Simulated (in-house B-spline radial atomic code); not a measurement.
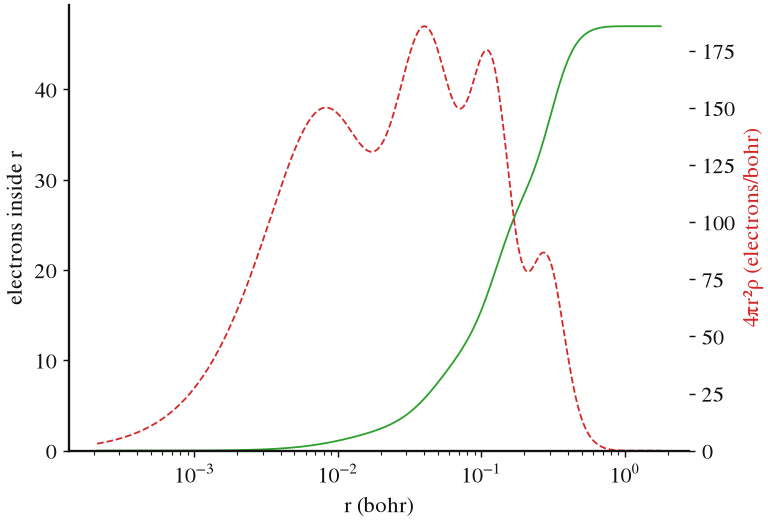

The americium ion Am⁴⁸⁺ in the configuration [Kr] 4d9 4f1 5s1 (open shells shared over both j by 2j + 1). Theory: Dirac-Hartree-Fock, average of configuration, Fermi nucleus, basis-set limit (computed with an in-house B-spline radial code).

The plot shows the number of electrons inside radius r (solid) and the radial density 4πr²ρ (dashed).

Read the plot.

The count levels off at 47 electrons. Half of them lie within 0.149 bohr, 90 % within 0.381 bohr and 99 % within 0.585 bohr. The radial density has minima at 0.017, 0.071 and 0.21 bohr, where the count stands at 2.1, 10.9 and 29.4; these part the shells that the density resolves.

Cost: the calculation behind this took 0.86 s (wall time) on one thread (processor not recorded).
